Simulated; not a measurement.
# C4H8BF3O, C4H8O, BF3: relaxing the atoms, harmonic vibrations and batch of species

The task, for C4H8BF3O, C4H8O, BF3: 17 runs in a chain (relaxing the atoms, harmonic vibrations and batch of species).

Method: DFT B3LYP+D3(BJ), Gaussian basis def2-TZVP, and further levels as typed in the inputs.

## 1. The starting structure

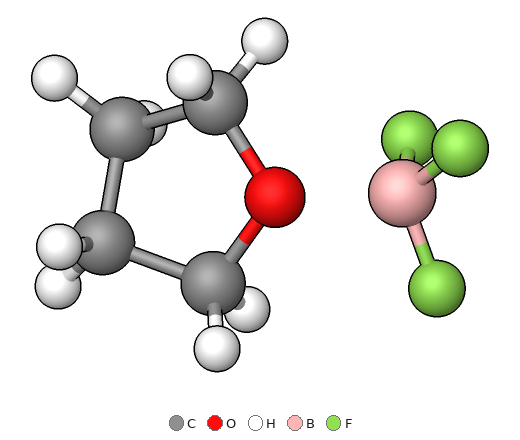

Start, viewed face on; carbon grey, oxygen red, hydrogen white, boron pink, fluorine green.

Structure file:

```xyz
17

C    -0.8813   -0.5320   -0.2537
C     0.4973   -0.9090    0.2247
C     1.2901    0.3399   -0.0942
O     0.3855    1.4466    0.0292
C    -0.9510    0.9328    0.1199
H    -1.6815   -1.1261    0.1949
H    -0.9390   -0.6433   -1.3430
H     0.9004   -1.8051   -0.2540
H     0.4810   -1.0752    1.3083
H     2.1408    0.4816    0.5781
H     1.6582    0.3232   -1.1256
H    -1.2890    1.0626    1.1536
H    -1.6117    1.5041   -0.5381
B     0.6291    2.7511   -1.0333
F     1.8976    2.8403   -1.3457
F    -0.0688    2.5713   -2.1267
F     0.2498    3.8671   -0.4628
```

## 2. Relaxing the atoms: C4H8BF3O

Contents of input.yaml:

```yaml
relax:
  f_tol: 0.001
  max_steps: 200
crystal:
  periodic: [false, false, false]
  atoms:
    - { symbol: C, position_ang: [-0.8813, -0.53195, -0.253738] }
    - { symbol: C, position_ang: [0.49733, -0.90897, 0.224662] }
    - { symbol: C, position_ang: [1.29012, 0.33991, -0.094228] }
    - { symbol: O, position_ang: [0.38548, 1.44659, 0.029192] }
    - { symbol: C, position_ang: [-0.95097, 0.93279, 0.119912] }
    - { symbol: H, position_ang: [-1.68154, -1.12612, 0.194882] }
    - { symbol: H, position_ang: [-0.93901, -0.6433, -1.342988] }
    - { symbol: H, position_ang: [0.90043, -1.80511, -0.254038] }
    - { symbol: H, position_ang: [0.48105, -1.07523, 1.308312] }
    - { symbol: H, position_ang: [2.14085, 0.48156, 0.578142] }
    - { symbol: H, position_ang: [1.65824, 0.3232, -1.125618] }
    - { symbol: H, position_ang: [-1.28896, 1.06257, 1.153582] }
    - { symbol: H, position_ang: [-1.61172, 1.50406, -0.538068] }
    - { symbol: B, position_ang: [0.629054, 2.751099, -1.033318] }
    - { symbol: F, position_ang: [1.897601, 2.840264, -1.345673] }
    - { symbol: F, position_ang: [-0.068809, 2.57132, -2.126659] }
    - { symbol: F, position_ang: [0.249818, 3.867059, -0.462756] }
basis:
  gaussian: { orbitals: def2-TZVP }
hamiltonian:
  xc: { name: B3LYP }
  dispersion: d3bj
```

Command:

```bash
$ dft run input.yaml --threads 4 --pin off --max-ram 12288MiB --backend cpu --events-out ev --progress --plain --runs-dir out
```

The program printed:

```text
Warning: RAYON_NUM_THREADS=4 ignored (pool sized by the plan → 4); use --threads N
The last accepted step is kept in <dir> (removed where the run ends without a failure and the disk answers)
Engine: dft, x86_64-unknown-linux-gnu
Functional definition: B3LYP
  parameter a0 = 0.2
  parameter ax = 0.72
  parameter ac = 0.81
  exchange = (1 - a0 - ax)*slater_x + ax*b88_x + a0*exact_x
  correlation = (1 - ac)*vwn_rpa_c + ac*lyp_c
1860 factors; their error is unknown
mean field evaluation 1: about -15151.5546 eV, gradient 8.1e1 eV
mean field evaluation 2: about -15143.4516 eV, gradient 1.1e2 eV
mean field evaluation 4: about -15163.5547 eV, gradient 1.3e0 eV
mean field evaluation 8: about -15163.5598 eV, gradient 4.3e-2 eV
mean field evaluation 16: about -15163.5525 eV, gradient 9.1e-4 eV
mean field -15163.55246270 eV, -557.2502747793 hartree, gradient 2.3e-5 eV, S^2 0.000000; 0 other end points of the search recorded, 0 dependent functions left out
the calculation of the forces begins
reference -15163.55276474 eV, -557.2502858788 hartree; 36, 36 occupied and 291, 291 virtual orbitals, 1860 factors
relax step   1: F+E_penalty+E_count = -15164.20538147 eV  Δ(F+E_penalty+E_count) = +0.000e0 eV  max|allowed force component| = 3.498e0 eV/Å  Δτ_max = 0.0000 Å  (29 SCF iters, accepted)
these checks for a lower state are left out or cut short: starts, cluster_reference, orbital_swaps, neighbouring_geometries, increment
1860 factors; their error is unknown
mean field -15164.19679335 eV, -557.2739534939 hartree, gradient 1.8e-5 eV, S^2 0.000000; 0 other end points of the search recorded, 0 dependent functions left out
the calculation of the forces begins
reference -15164.19709485 eV, -557.2739645738 hartree; 36, 36 occupied and 291, 291 virtual orbitals, 1860 factors
relax step   2: F+E_penalty+E_count = -15164.85413491 eV  Δ(F+E_penalty+E_count) = -6.488e-1 eV  max|allowed force component| = 8.765e-1 eV/Å  Δτ_max = 0.1286 Å  (30 SCF iters, accepted)
these checks for a lower state are left out or cut short: starts, cluster_reference, orbital_swaps, neighbouring_geometries, increment
1860 factors; their error is unknown
mean field evaluation 32: about -15164.2594 eV, gradient 1.7e-5 eV
mean field -15164.25944900 eV, -557.2762560465 hartree, gradient 1.7e-5 eV, S^2 0.000000; 0 other end points of the search recorded, 0 dependent functions left out
the calculation of the forces begins
reference -15164.25975097 eV, -557.2762671439 hartree; 36, 36 occupied and 291, 291 virtual orbitals, 1860 factors
relax step   3: F+E_penalty+E_count = -15164.91571178 eV  Δ(F+E_penalty+E_count) = -6.158e-2 eV  max|allowed force component| = 2.633e-1 eV/Å  Δτ_max = 0.0748 Å  (30 SCF iters, accepted)
these checks for a lower state are left out or cut short: starts, cluster_reference, orbital_swaps, neighbouring_geometries, increment
1860 factors; their error is unknown
mean field -15164.27303309 eV, -557.2767552526 hartree, gradient 1.7e-5 eV, S^2 0.000000; 0 other end points of the search recorded, 0 dependent functions left out
the calculation of the forces begins
reference -15164.27333517 eV, -557.2767663539 hartree; 36, 36 occupied and 291, 291 virtual orbitals, 1860 factors
relax step   4: F+E_penalty+E_count = -15164.92882267 eV  Δ(F+E_penalty+E_count) = -1.311e-2 eV  max|allowed force component| = 8.048e-2 eV/Å  Δτ_max = 0.0900 Å  (30 SCF iters, accepted)
these checks for a lower state are left out or cut short: starts, cluster_reference, orbital_swaps, neighbouring_geometries, increment
1860 factors; their error is unknown
mean field -15164.27923249 eV, -557.2769830763 hartree, gradient 1.7e-5 eV, S^2 0.000000; 0 other end points of the search recorded, 0 dependent functions left out
the calculation of the forces begins
reference -15164.27953416 eV, -557.2769941626 hartree; 36, 36 occupied and 291, 291 virtual orbitals, 1860 factors
relax step   5: F+E_penalty+E_count = -15164.93593784 eV  Δ(F+E_penalty+E_count) = -7.115e-3 eV  max|allowed force component| = 2.918e-1 eV/Å  Δτ_max = 0.1253 Å  (30 SCF iters, accepted)
these checks for a lower state are left out or cut short: starts, cluster_reference, orbital_swaps, neighbouring_geometries, increment
1860 factors; their error is unknown
mean field -15164.28397837 eV, -557.2771574842 hartree, gradient 1.7e-5 eV, S^2 0.000000; 0 other end points of the search recorded, 0 dependent functions left out
the calculation of the forces begins
reference -15164.28427996 eV, -557.2771685674 hartree; 36, 36 occupied and 291, 291 virtual orbitals, 1860 factors
relax step   6: F+E_penalty+E_count = -15164.94148117 eV  Δ(F+E_penalty+E_count) = -5.543e-3 eV  max|allowed force component| = 1.840e-1 eV/Å  Δτ_max = 0.0505 Å  (30 SCF iters, accepted)
these checks for a lower state are left out or cut short: starts, cluster_reference, orbital_swaps, neighbouring_geometries, increment
1860 factors; their error is unknown
mean field -15164.24504392 eV, -557.2757266696 hartree, gradient 1.6e-5 eV, S^2 0.000000; 0 other end points of the search recorded, 0 dependent functions left out
the calculation of the forces begins
reference -15164.24534509 eV, -557.2757377374 hartree; 36, 36 occupied and 291, 291 virtual orbitals, 1860 factors
relax step   7: F+E_penalty+E_count = -15164.90625494 eV  Δ(F+E_penalty+E_count) = +3.523e-2 eV  max|allowed force component| = 5.797e-1 eV/Å  Δτ_max = 0.1141 Å  (31 SCF iters, rejected (line search))
these checks for a lower state are left out or cut short: starts, cluster_reference, orbital_swaps, neighbouring_geometries, increment
1860 factors; their error is unknown
mean field evaluation 64: about -15164.2858 eV, gradient 6.8e-1 eV
mean field -15164.28646438 eV, -557.2772488435 hartree, gradient 1.7e-5 eV, S^2 0.000000; 0 other end points of the search recorded, 0 dependent functions left out
the calculation of the forces begins
reference -15164.28676613 eV, -557.2772599326 hartree; 36, 36 occupied and 291, 291 virtual orbitals, 1860 factors
relax step   8: F+E_penalty+E_count = -15164.94490690 eV  Δ(F+E_penalty+E_count) = -3.426e-3 eV  max|allowed force component| = 1.290e-1 eV/Å  Δτ_max = 0.0570 Å  (30 SCF iters, accepted)
these checks for a lower state are left out or cut short: starts, cluster_reference, orbital_swaps, neighbouring_geometries, increment
1860 factors; their error is unknown
mean field -15164.28773218 eV, -557.2772954343 hartree, gradient 1.7e-5 eV, S^2 0.000000; 0 other end points of the search recorded, 0 dependent functions left out
the calculation of the forces begins
reference -15164.28803385 eV, -557.2773065202 hartree; 36, 36 occupied and 291, 291 virtual orbitals, 1860 factors
relax step   9: F+E_penalty+E_count = -15164.94667380 eV  Δ(F+E_penalty+E_count) = -1.767e-3 eV  max|allowed force component| = 2.688e-2 eV/Å  Δτ_max = 0.0464 Å  (31 SCF iters, accepted)
these checks for a lower state are left out or cut short: starts, cluster_reference, orbital_swaps, neighbouring_geometries, increment
1860 factors; their error is unknown
mean field -15164.28845333 eV, -557.2773219361 hartree, gradient 1.7e-5 eV, S^2 0.000000; 0 other end points of the search recorded, 0 dependent functions left out
the calculation of the forces begins
reference -15164.28875498 eV, -557.2773330214 hartree; 36, 36 occupied and 291, 291 virtual orbitals, 1860 factors
relax step  10: F+E_penalty+E_count = -15164.94709570 eV  Δ(F+E_penalty+E_count) = -4.219e-4 eV  max|allowed force component| = 2.305e-2 eV/Å  Δτ_max = 0.0232 Å  (31 SCF iters, accepted)
these checks for a lower state are left out or cut short: starts, cluster_reference, orbital_swaps, neighbouring_geometries, increment
1860 factors; their error is unknown
mean field -15164.28883121 eV, -557.2773358229 hartree, gradient 1.7e-5 eV, S^2 0.000000; 0 other end points of the search recorded, 0 dependent functions left out
the calculation of the forces begins
reference -15164.28913291 eV, -557.2773469101 hartree; 36, 36 occupied and 291, 291 virtual orbitals, 1860 factors
relax step  11: F+E_penalty+E_count = -15164.94714632 eV  Δ(F+E_penalty+E_count) = -5.062e-5 eV  max|allowed force component| = 2.366e-2 eV/Å  Δτ_max = 0.0154 Å  (31 SCF iters, accepted)
these checks for a lower state are left out or cut short: starts, cluster_reference, orbital_swaps, neighbouring_geometries, increment
1860 factors; their error is unknown
mean field evaluation 96: about -15164.2892 eV, gradient 1.7e-5 eV
mean field -15164.28921190 eV, -557.2773498130 hartree, gradient 1.7e-5 eV, S^2 0.000000; 0 other end points of the search recorded, 0 dependent functions left out
the calculation of the forces begins
reference -15164.28951363 eV, -557.2773609013 hartree; 36, 36 occupied and 291, 291 virtual orbitals, 1860 factors
relax step  12: F+E_penalty+E_count = -15164.94726896 eV  Δ(F+E_penalty+E_count) = -1.226e-4 eV  max|allowed force component| = 1.182e-2 eV/Å  Δτ_max = 0.0118 Å  (32 SCF iters, accepted)
these checks for a lower state are left out or cut short: starts, cluster_reference, orbital_swaps, neighbouring_geometries, increment
1860 factors; their error is unknown
mean field -15164.28921601 eV, -557.2773499639 hartree, gradient 1.7e-5 eV, S^2 0.000000; 0 other end points of the search recorded, 0 dependent functions left out
the calculation of the forces begins
reference -15164.28951769 eV, -557.2773610505 hartree; 36, 36 occupied and 291, 291 virtual orbitals, 1860 factors
relax step  13: F+E_penalty+E_count = -15164.94730932 eV  Δ(F+E_penalty+E_count) = -4.036e-5 eV  max|allowed force component| = 7.684e-3 eV/Å  Δτ_max = 0.0089 Å  (31 SCF iters, accepted)
these checks for a lower state are left out or cut short: starts, cluster_reference, orbital_swaps, neighbouring_geometries, increment
1860 factors; their error is unknown
mean field -15164.28952960 eV, -557.2773614884 hartree, gradient 1.8e-5 eV, S^2 0.000000; 0 other end points of the search recorded, 0 dependent functions left out
the calculation of the forces begins
reference -15164.28983130 eV, -557.2773725756 hartree; 36, 36 occupied and 291, 291 virtual orbitals, 1860 factors
relax step  14: F+E_penalty+E_count = -15164.94735282 eV  Δ(F+E_penalty+E_count) = -4.350e-5 eV  max|allowed force component| = 6.983e-3 eV/Å  Δτ_max = 0.0094 Å  (31 SCF iters, accepted)
these checks for a lower state are left out or cut short: starts, cluster_reference, orbital_swaps, neighbouring_geometries, increment
1860 factors; their error is unknown
mean field -15164.28989671 eV, -557.2773749790 hartree, gradient 1.8e-5 eV, S^2 0.000000; 0 other end points of the search recorded, 0 dependent functions left out
the calculation of the forces begins
reference -15164.29019842 eV, -557.2773860667 hartree; 36, 36 occupied and 291, 291 virtual orbitals, 1860 factors
relax step  15: F+E_penalty+E_count = -15164.94737927 eV  Δ(F+E_penalty+E_count) = -2.645e-5 eV  max|allowed force component| = 4.051e-3 eV/Å  Δτ_max = 0.0138 Å  (32 SCF iters, accepted)
these checks for a lower state are left out or cut short: starts, cluster_reference, orbital_swaps, neighbouring_geometries, increment
1860 factors; their error is unknown
mean field -15164.28991128 eV, -557.2773755147 hartree, gradient 1.8e-5 eV, S^2 0.000000; 0 other end points of the search recorded, 0 dependent functions left out
the calculation of the forces begins
reference -15164.29021299 eV, -557.2773866023 hartree; 36, 36 occupied and 291, 291 virtual orbitals, 1860 factors
relax step  16: F+E_penalty+E_count = -15164.94738061 eV  Δ(F+E_penalty+E_count) = -1.345e-6 eV  max|allowed force component| = 2.202e-3 eV/Å  Δτ_max = 0.0006 Å  (33 SCF iters, accepted)
these checks for a lower state are left out or cut short: starts, cluster_reference, orbital_swaps, neighbouring_geometries, increment
1860 factors; their error is unknown
mean field evaluation 128: about -15164.2899 eV, gradient 4.7e-4 eV
mean field -15164.28989817 eV, -557.2773750330 hartree, gradient 1.8e-5 eV, S^2 0.000000; 0 other end points of the search recorded, 0 dependent functions left out
the calculation of the forces begins
reference -15164.29019989 eV, -557.2773861208 hartree; 36, 36 occupied and 291, 291 virtual orbitals, 1860 factors
relax step  17: F+E_penalty+E_count = -15164.94738030 eV  Δ(F+E_penalty+E_count) = +3.096e-7 eV  max|allowed force component| = 3.601e-3 eV/Å  Δτ_max = 0.0005 Å  (32 SCF iters, rejected (line search))
these checks for a lower state are left out or cut short: starts, cluster_reference, orbital_swaps, neighbouring_geometries, increment
1860 factors; their error is unknown
mean field -15164.28990242 eV, -557.2773751891 hartree, gradient 1.8e-5 eV, S^2 0.000000; 0 other end points of the search recorded, 0 dependent functions left out
the calculation of the forces begins
reference -15164.29020413 eV, -557.2773862767 hartree; 36, 36 occupied and 291, 291 virtual orbitals, 1860 factors
relax step  18: F+E_penalty+E_count = -15164.94738113 eV  Δ(F+E_penalty+E_count) = -5.164e-7 eV  max|allowed force component| = 6.130e-4 eV/Å  Δτ_max = 0.0003 Å  (33 SCF iters, accepted)
1860 factors; their error is unknown
mean field evaluation 160: about -15164.2899 eV, gradient 1.0e-2 eV
mean field -15164.28990242 eV, -557.2773751891 hartree, gradient 1.8e-5 eV, S^2 0.000000; 1 other end points of the search recorded, 0 dependent functions left out
the calculation of the forces begins
reference -15164.29020413 eV, -557.2773862767 hartree; 36, 36 occupied and 291, 291 virtual orbitals, 1860 factors
Total energy: -15164.94768284 eV, -557.3015481736 hartree
Atom 0 at    -0.919474    -0.504145    -0.210117 Å, force     0.000277     0.000299     0.000260 eV/Å
Atom 1 at     0.500987    -0.897491     0.208849 Å, force     0.000033    -0.000181    -0.000165 eV/Å
Atom 2 at     1.317585     0.304119    -0.227042 Å, force     0.000014    -0.000069     0.000035 eV/Å
Atom 3 at     0.413914     1.442414    -0.024626 Å, force    -0.000116    -0.000613     0.000141 eV/Å
Atom 4 at    -0.971929     0.976033     0.126135 Å, force    -0.000432     0.000070    -0.000114 eV/Å
Atom 5 at    -1.690775    -1.066341     0.313912 Å, force    -0.000068    -0.000018     0.000054 eV/Å
Atom 6 at    -1.053690    -0.651408    -1.282576 Å, force     0.000078    -0.000029    -0.000074 eV/Å
Atom 7 at     0.847877    -1.813041    -0.267586 Å, force     0.000112    -0.000043    -0.000009 eV/Å
Atom 8 at     0.560534    -1.030550     1.290591 Å, force    -0.000102     0.000010     0.000091 eV/Å
Atom 9 at     2.207189     0.498660     0.364041 Å, force     0.000095     0.000061     0.000127 eV/Å
Atom 10 at     1.574073     0.271797    -1.285224 Å, force     0.000001     0.000157    -0.000144 eV/Å
Atom 11 at    -1.251070     1.167501     1.160992 Å, force     0.000122     0.000014     0.000104 eV/Å
Atom 12 at    -1.591512     1.569412    -0.538774 Å, force    -0.000008     0.000188    -0.000052 eV/Å
Atom 13 at     0.657929     2.756273    -1.003630 Å, force    -0.000187    -0.000343    -0.000015 eV/Å
Atom 14 at     1.995263     2.983088    -0.881982 Å, force     0.000074     0.000146    -0.000027 eV/Å
Atom 15 at     0.270245     2.321117    -2.246552 Å, force     0.000028     0.000175    -0.000198 eV/Å
Atom 16 at    -0.159483     3.702303    -0.464812 Å, force     0.000076     0.000176    -0.000013 eV/Å
Dipole moment:    -0.295153    -1.244263     0.486007 e Å
```

Wall time 3.3 min (4 threads of Intel Xeon Platinum 8259CL at 2.50GHz (Skylake/Cascade Lake), shared host); peak memory 1.5 GiB.

Relaxation path:

```csv
step,energy from step 1 (eV),largest force component (eV/Å)
1,0.0000,3.4980
2,-0.6488,0.8765
3,-0.7103,0.2633
4,-0.7234,0.0805
5,-0.7306,0.2918
6,-0.7361,0.1840
7,-0.7009,0.5797
8,-0.7395,0.1290
9,-0.7413,0.0269
10,-0.7417,0.0230
11,-0.7418,0.0237
12,-0.7419,0.0118
13,-0.7419,0.0077
14,-0.7420,0.0070
15,-0.7420,0.0041
16,-0.7420,0.0022
17,-0.7420,0.0036
18,-0.7420,0.0006
```

Step 1 is the start. Steps 7, 17 were tried and not accepted.

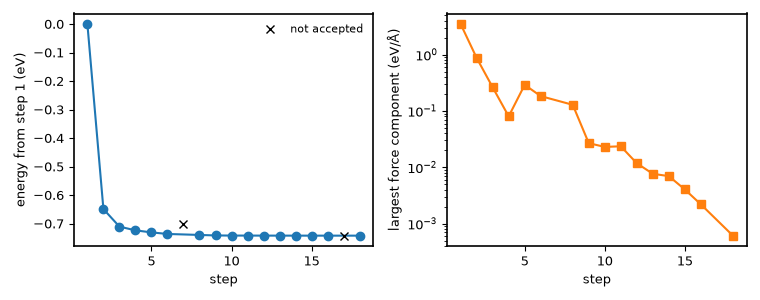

Energy and largest force along the relaxation.

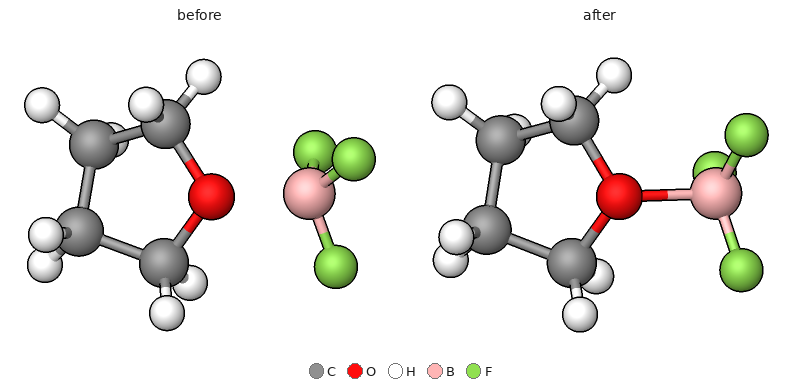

The structure before (left) and after (right) the relaxation, drawn at the same scale.

Before: Bond lengths (14 of 17 bonds, heavy atoms first): C1–C2 1.507 Å, C2–C3 1.513 Å, C3–O4 1.435 Å, C1–C5 1.513 Å, O4–C5 1.435 Å, O4–B14 1.700 Å, B14–F15 1.309 Å, B14–F16 1.309 Å, B14–F17 1.309 Å, C1–H6 1.093 Å, C1–H7 1.096 Å, C2–H8 1.093 Å, C2–H9 1.096 Å, C3–H10 1.094 Å. Angles (14 of 33 angles, heavy atoms first): C1–C2–C3 101.9°, C2–C1–C5 101.9°, C2–C3–O4 106.7°, C3–O4–C5 108.5°, C3–O4–B14 116.6°, C5–O4–B14 116.6°, C1–C5–O4 106.7°, O4–B14–F15 109.9°, O4–B14–F16 109.9°, O4–B14–F17 109.9°, F15–B14–F16 109.1°, F15–B14–F17 109.1°, F16–B14–F17 109.1°, C1–C2–H8 113.8°.

After: Bond lengths (14 of 17 bonds, heavy atoms first): C1–C2 1.532 Å, C2–C3 1.517 Å, C3–O4 1.467 Å, C1–C5 1.519 Å, O4–C5 1.470 Å, O4–B14 1.657 Å, B14–F15 1.362 Å, B14–F16 1.373 Å, B14–F17 1.361 Å, C1–H6 1.089 Å, C1–H7 1.091 Å, C2–H8 1.089 Å, C2–H9 1.092 Å, C3–H10 1.086 Å. Angles (14 of 33 angles, heavy atoms first): C1–C2–C3 102.5°, C2–C1–C5 102.8°, C2–C3–O4 104.1°, C3–O4–C5 110.4°, C3–O4–B14 116.3°, C5–O4–B14 116.8°, C1–C5–O4 104.7°, O4–B14–F15 102.9°, O4–B14–F16 104.0°, O4–B14–F17 103.2°, F15–B14–F16 114.3°, F15–B14–F17 116.0°, F16–B14–F17 114.1°, C1–C2–H8 113.1°.

## 3. Harmonic vibrations

It takes the final geometry of step 2.

Contents of input.yaml:

```yaml
crystal:
  periodic: [false, false, false]
  atoms:
    - { symbol: C, position_ang: [-0.9194735, -0.50414453, -0.21011736] }
    - { symbol: C, position_ang: [0.50098735, -0.89749066, 0.20884943] }
    - { symbol: C, position_ang: [1.31758466, 0.30411912, -0.22704244] }
    - { symbol: O, position_ang: [0.41391389, 1.44241404, -0.02462605] }
    - { symbol: C, position_ang: [-0.97192935, 0.97603329, 0.12613527] }
    - { symbol: H, position_ang: [-1.69077513, -1.06634134, 0.31391244] }
    - { symbol: H, position_ang: [-1.05369043, -0.65140842, -1.28257597] }
    - { symbol: H, position_ang: [0.84787688, -1.81304084, -0.26758593] }
    - { symbol: H, position_ang: [0.56053419, -1.03054955, 1.29059104] }
    - { symbol: H, position_ang: [2.20718938, 0.49865959, 0.36404132] }
    - { symbol: H, position_ang: [1.57407318, 0.27179665, -1.28522395] }
    - { symbol: H, position_ang: [-1.25107014, 1.16750111, 1.16099221] }
    - { symbol: H, position_ang: [-1.59151152, 1.56941224, -0.53877418] }
    - { symbol: B, position_ang: [0.65792906, 2.75627337, -1.00362967] }
    - { symbol: F, position_ang: [1.99526267, 2.98308837, -0.88198192] }
    - { symbol: F, position_ang: [0.27024536, 2.32111651, -2.24655206] }
    - { symbol: F, position_ang: [-0.15948256, 3.70230307, -0.46481217] }
basis:
  gaussian: { orbitals: def2-TZVP }
hamiltonian:
  xc: { name: B3LYP }
  dispersion: d3bj
phonons: {}
```

Command:

```bash
$ dft run input.yaml --threads 4 --pin off --max-ram 12288MiB --backend cpu --events-out ev --progress --plain --runs-dir out
```

The program printed, cut to the lines that bear on the results:

```text
Warning: RAYON_NUM_THREADS=4 ignored (pool sized by the plan → 4); use --threads N
[...]
[... 1 set-up line as earlier in the session ...]
[...]
1860 factors; their error is unknown
[...]
mean field -15164.28984874 eV, -557.2773732162 hartree, gradient 1.8e-5 eV, S^2 0.000000; 0 other end points of the search recorded, 0 dependent functions left out
[...]
reference -15164.29014739 eV, -557.2773841917 hartree; 36, 36 occupied and 291, 291 virtual orbitals, 1860 factors
[...]
reference -15164.29005748 eV, -557.2773808875 hartree; 36, 36 occupied and 291, 291 virtual orbitals, 1860 factors
[...]
1860 factors; their error is unknown
mean field -15164.28982158 eV, -557.2773722183 hartree, gradient 2.3e-6 eV, S^2 0.000000; 0 other end points of the search recorded, 0 dependent functions left out
[...]
reference -15164.29012028 eV, -557.2773831954 hartree; 36, 36 occupied and 291, 291 virtual orbitals, 1860 factors
[...]
1860 factors; their error is unknown
```

(Part 1 of 3 ends here.)
